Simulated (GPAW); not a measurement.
**Property calculation, with input and output: CH4As**

CH4As, multiplicity 2, SMILES [CH2][AsH2], computed with PBE/real-space grid, UKS, scalar-relativistic datasets (GPAW 26.7.0).

The geometry comes from this level: GFN2-xTB.

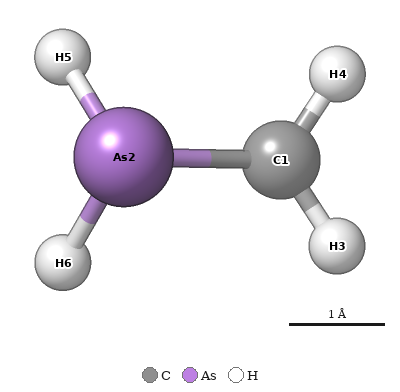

The input geometry (ball-and-stick view, seen on its broad side; atoms are numbered from 1 in the order of the input). Bond lengths as drawn: As–C 1.88 Å, As–H 1.50 Å and C–H 1.08 Å.

Input (ch4as_sp.py):
```python
import numpy as np
from ase.io import read
from ase.units import Debye
from gpaw import GPAW

atoms = read('ch4as.xyz')
atoms.center(vacuum=4.5)
atoms.set_initial_magnetic_moments([0.5, 0.5, 0.0, 0.0, 0.0, 0.0])

calculator = GPAW(mode='fd',
                  symmetry='off',
                  occupations={'name': 'fermi-dirac', 'width': 0.0, 'fixmagmom': True},
                  maxiter=150,
                  xc='PBE',
                  h=0.18,
                  txt='-')
atoms.calc = calculator

energy = atoms.get_potential_energy()
print(f'Energy: {energy:.5f} eV')
forces = atoms.get_forces()
print('Forces (eV/Ang)')
for symbol, f in zip(atoms.symbols, forces):
    print(f'{symbol:2} {f[0]:9.4f} {f[1]:9.4f} {f[2]:9.4f}')
dipole = atoms.get_dipole_moment() / Debye
print(f'Dipole: {np.linalg.norm(dipole):.3f} D')
print('Moments:', atoms.get_magnetic_moments().round(3))
```

File ch4as.xyz:
```
6

C     -0.154790    -0.847590     0.019690
As     0.571540     0.856690     0.335580
H     -0.764110    -1.306580     0.785600
H      0.411520    -1.556660    -0.568330
H      0.666700     1.280320    -1.099250
H     -0.730860     1.573820     0.526700
```

Run as:
```bash
python3 ch4as_sp.py
```

The program's output:
```
__  _  _
 | _ |_)|_||  |
 |__||  | ||/\| - 26.7.0

units:  Angstrom and eV
cores:  1
OpenMP: False

Versions:
  Python: 3.12.14
  ASE:    3.29.0
  Numpy:  2.5.5
  Scipy:  1.18.1
  Libxc:  7.0.0

        _gpaw.cpython-312-x86_64-linux-gnu.so

Input parameters:
  mode=FD(),
  h=0.18,
  maxiter=150,
  occupations=Occupations(name='fermi-dirac', width=0.0, fixmagmom=True),
  symmetry=Symmetry(point_group=False, time_reversal=False),
  xc=XC(name='PBE')

Diagonalizing LCAO Hamiltonian
Converting LCAO to fd mode
        .-------------------------.
       /|                         |
      / |                         |
     /  |                         |
    /   |                         |
   /    |                         |
  /     |                         |
 *      |                         |
 |      |        H                |
 |      |           As            |
 |      |      H C  H             |
 |      |         H               |
 |      |                         |
 |      .-------------------------.
 |     /                         /
 |    /                         /
 |   /                         /
 |  /                         /
 | /                         /
 |/                         /
 *-------------------------*

Atoms  # Å, Bohr magnetons
|   | symbol |        x |        y |        z |    initial magnetic moments |
|---|--------|----------|----------|----------|-----------------------------|
| 0 |      C | 5.109320 | 5.209070 | 5.618940 | ( 0.0000,  0.0000,  0.5000) |
| 1 |     As | 5.835650 | 6.913350 | 5.934830 | ( 0.0000,  0.0000,  0.5000) |
| 2 |      H | 4.500000 | 4.750080 | 6.384850 | ( 0.0000,  0.0000,  0.0000) |
| 3 |      H | 5.675630 | 4.500000 | 5.030920 | ( 0.0000,  0.0000,  0.0000) |
| 4 |      H | 5.930810 | 7.336980 | 4.500000 | ( 0.0000,  0.0000,  0.0000) |
| 5 |      H | 4.533250 | 7.630480 | 6.125950 | ( 0.0000,  0.0000,  0.0000) |

Unit cell  # Å
| periodic |         x |         y |         z |   lengths |    angles |
|----------|-----------|-----------|-----------|-----------|-----------|
|       no | 10.430810 |  0.000000 |  0.000000 | 10.430810 | 90.000000 |
|       no |  0.000000 | 12.130480 |  0.000000 | 12.130480 | 90.000000 |
|       no |  0.000000 |  0.000000 | 10.884850 | 10.884850 | 90.000000 |

Number of symmetries: 1
Symmetry operations  # r_c * U_cc + t_c -> r_c
|   | kind |            matrix            |
|---|------|------------------------------|
| 0 |  E   |  1, 0, 0,  0, 1, 0,  0, 0, 1 |

BZ-sampling:
  Number of BZ points: 1
  Number of IBZ points: 1

  Monkhorst-Pack size: [1, 1, 1]
  Monkhorst-Pack shift: [0, 0, 0]

K-points  # in reciprocal-cell coordinates
|   |                                coordinates |     weight |
|---|--------------------------------------------|------------|
| 0 | (  0.00000000,   0.00000000,   0.00000000) | 1.00000000 |

Uniform wave function grid shape: (np.int64(55), np.int64(67), np.int64(59))
Spin-components: 2 (collinear spins)
Bands:           12
Projectors:      22
Spin-degeneracy: 1
Datatype:        float64

  Storage: CPU
  Wave functions: 41_743_680 bytes (41_743_680 per core)

Parallelization:
  kpt:    1
  domain: 1
  band:   1

Density:
  Valence electrons: 13.0
  Components: 2
  Grid points: [56 68 60]
  Charge: 0.0  # |e|

Potential:
  Grid points: [56 68 60]

species:
  C:
    name:    Carbon
    Z:       6.0
    valence: 4
    core:    2
    charge:  0.0  # [|e|]
    file:    C.PBE.gz
    compensation charges:
      type: gauss
      rc: 0.20  # [Å]
      lmax: 2
    cutoffs:
      filter: 1.14  # [Å]
      core: 1.14  # [Å]
    projectors
    | kind |    occ | energy [eV] | rcut [Å] |
    |------|--------|-------------|----------|
    |   2s |  2.000 |     -13.751 |    0.635 |
    |   2p |  2.000 |      -5.284 |    0.635 |
    |    s |        |      13.461 |    0.635 |
    |    p |        |      21.927 |    0.635 |
    |    d |        |       0.000 |    0.635 |

    Using partial waves for C as LCAO basis

  As:
    name:    Arsenic
    Z:       33.0
    valence: 5
    core:    28
    charge:  0.0  # [|e|]
    file:    As.PBE.gz
    compensation charges:
      type: gauss
      rc: 0.33  # [Å]
      lmax: 2
    cutoffs:
      filter: 1.87  # [Å]
      core: 2.96  # [Å]
    projectors
    | kind |    occ | energy [eV] | rcut [Å] |
    |------|--------|-------------|----------|
    |   4s |  2.000 |     -14.487 |    1.058 |
    |   4p |  3.000 |      -5.196 |    1.058 |
    |    s |        |      12.725 |    1.058 |
    |    p |        |      22.016 |    1.058 |
    |    d |        |       0.000 |    1.058 |

    Using partial waves for As as LCAO basis

  H:
    name:    Hydrogen
    Z:       1.0
    valence: 1
    core:    0
    charge:  0.0  # [|e|]
    file:    H.PBE.gz
    compensation charges:
      type: gauss
      rc: 0.15  # [Å]
      lmax: 2
    cutoffs:
      filter: 0.85  # [Å]
      core: 0.53  # [Å]
    projectors
    | kind |    occ | energy [eV] | rcut [Å] |
    |------|--------|-------------|----------|
    |   1s |  1.000 |      -6.494 |    0.476 |
    |    s |        |      20.717 |    0.476 |
    |    p |        |       0.000 |    0.476 |

    Using partial waves for H as LCAO basis

Reference energy: -62580.562365  # eV

eigensolver:
  PPCG
  Converge bands: occupied
  niter=2

density mixing:
  MSR1-Mixer
  Pratt-step length: 0.05
  Maximum mixing coefficient: 0.75
  Old densities: 10
  SVD Regularization: 0.005
  Good broyden scale: 1.0
  Trust region scale: 1.0
  Backstep threshold: 4.0
  History deletion threshold: 6.0
  Fourier metric: weight=20.0, sigma=0.015

occupation numbers:
  Fixed magnetic moment: 1.000
  # Zero width

FastPoissonSolver using
    Stencil: 6*3+1=19 point O(h^6) finite-difference Laplacian
    FFT axes: []
    FST axes: [np.int64(0), np.int64(2), np.int64(1)]

xc functional:
  name: PBE with 2 nearest neighbor stencil
interpolation: tri-quintic # 5. degree polynomial

Initialization done in: 3.945 s

convergence criteria:
- Maximum [total energy] change in last 3 cyles: 0.0005 eV / valence electron
- Maximum integral of absolute [dens]ity change: 0.0001 electrons / valence electron
- Maximum integral of absolute [eigenst]ate change: 4e-08 eV^2 / valence electron
maximum number of iterations: 150

SCF iterations
|iter     |     time |      energy | eigst |  dens |  magmom |
|---------|----------|-------------|-------|-------|---------|
|iter:   1| 00:00:05 |  -27.527534 | +1.15 |       |  +0.9973|
|iter:   2| 00:00:09 |  -26.941095 | -0.05 | -0.49 |  +0.9974|
|iter:   3| 00:00:12 |  -25.332591 | +0.22 | -0.53 |  +0.9988|
|iter:   4| 00:00:16 |  -25.250569 | -0.09 | -0.96 |  +0.9996|
|iter:   5| 00:00:19 |  -25.257656 | -1.24 | -1.50 |  +0.9999|
|iter:   6| 00:00:22 |  -25.259487 | -2.09 | -1.90 |  +1.0000|
|iter:   7| 00:00:25 |  -25.259709c| -2.83 | -2.36 |  +1.0000|
|iter:   8| 00:00:29 |  -25.259801c| -3.52 | -2.70 |  +1.0000|
|iter:   9| 00:00:33 |  -25.259819c| -4.04 | -3.10 |  +1.0000|
|iter:  10| 00:00:37 |  -25.259822c| -4.73 | -3.57 |  +1.0000|
|iter:  11| 00:00:41 |  -25.259822c| -5.35 | -3.98 |  +1.0000|
|iter:  12| 00:00:44 |  -25.259822c| -6.09 | -4.48c|  +1.0000|
|iter:  13| 00:00:48 |  -25.259822c| -6.66 | -4.89c|  +1.0000|
|iter:  14| 00:00:53 |  -25.259822c| -7.30 | -5.28c|  +1.0000|
|iter:  15| 00:00:55 |  -25.259822c| -7.63c| -5.59c|  +1.0000|

Converged in 15 steps
SCF loop duration: 51.464 s (3.431 s/step)
Energy contributions relative to reference atoms: (reference = -62580.562365)

Energy contributions:
  Kinetic:          37.774757
  Coulomb:         -39.225555
  Zero:              0.064162
  External:          0.000000
  Xc:              -23.873186
  Entropy:           0.000000
  Spinorbit:         0.000000
  ----------------------------
  Free energy:     -25.259822
  Extrapolated:    -25.259822

dipole moment: (0.003415, -0.026762, 0.008032)  # |e|*Ang

Total magnetic moment: (0.000000, 0.000000, 1.000000)

Local magnetic moments
|        x |        y |         z |
|----------|----------|-----------|
| 0.000000 | 0.000000 |  0.274725 |  # C    0
| 0.000000 | 0.000000 |  0.027443 |  # As   1
| 0.000000 | 0.000000 | -0.004969 |  # H    2
| 0.000000 | 0.000000 | -0.004968 |  # H    3
| 0.000000 | 0.000000 |  0.013104 |  # H    4
| 0.000000 | 0.000000 |  0.012783 |  # H    5

Fermi levels: -1.886, -3.937
Eigenvalues  # (at kpt = [0.000, 0.000, 0.000])
| band index |      eig [eV] | occ [0-1] |      eig [eV] | occ [0-1] |
|------------|---------------|-----------|---------------|-----------|
|          0 |       -17.909 |     1.000 |       -17.464 |     1.000 |
|          1 |       -14.836 |     1.000 |       -14.445 |     1.000 |
|          2 |       -10.610 |     1.000 |       -10.411 |     1.000 |
|          3 |        -9.001 |     1.000 |        -8.772 |     1.000 |
|          4 |        -8.694 |     1.000 |        -8.573 |     1.000 |
|          5 |        -7.435 |     1.000 |        -6.898 |     1.000 |
|          6 |        -4.815 |     1.000 |        -3.059 |     0.000 |
|          7 |        -0.712 |     0.000 |        -0.573 |     0.000 |
|          8 |        -0.258 |     0.000 |        -0.158 |     0.000 |
|          9 |        -0.229 |     0.000 |        -0.062 |     0.000 |
|         10 |         0.761 |     0.000 |         0.833 |     0.000 |
|         11 |         0.787 |     0.000 |         0.919 |     0.000 |

Gap: 2.348 eV
Transition (v -> c):
  (s=1, k=0, n=6, [0.00, 0.00, 0.00]) -> (s=0, k=0, n=7, [0.00, 0.00, 0.00])
No difference between direct/indirect transitions
vacuum-level: 0.000  # V
Energy: -25.25982 eV

Forces  # eV/Ang
|        x |        y |        z |
|----------|----------|----------|
| -0.08815 | -0.54632 |  0.01487 |  # C    0
|  0.71397 |  0.11403 |  0.59263 |  # As   1
| -0.31410 | -0.02978 |  0.25633 |  # H    2
|  0.18985 | -0.13877 | -0.32693 |  # H    3
|  0.14716 |  0.22556 | -0.72540 |  # H    4
| -0.64974 |  0.38647 |  0.19004 |  # H    5

Force computation time: 0.107  # s
Forces (eV/Ang)
C    -0.0882   -0.5463    0.0149
As    0.7140    0.1140    0.5926
H    -0.3141   -0.0298    0.2563
H     0.1899   -0.1388   -0.3269
H     0.1472    0.2256   -0.7254
H    -0.6497    0.3865    0.1900
Dipole: 0.135 D
Moments: [ 0.275  0.027 -0.005 -0.005  0.013  0.013]
```

Key numbers:

| quantity | value |
| --- | --- |
| outcome | converged |
| energy relative to the program's reference atoms | −25.2598 eV |
| largest force | 0.935 eV/Å |
| dipole moment | 0.14 D |
| hardware | 1 thread of Intel Xeon @ 2.50GHz (Skylake/Cascade Lake), 64 GiB of memory available, shared host |
| wall time | 57 s |
| peak memory | 0.78 GiB |
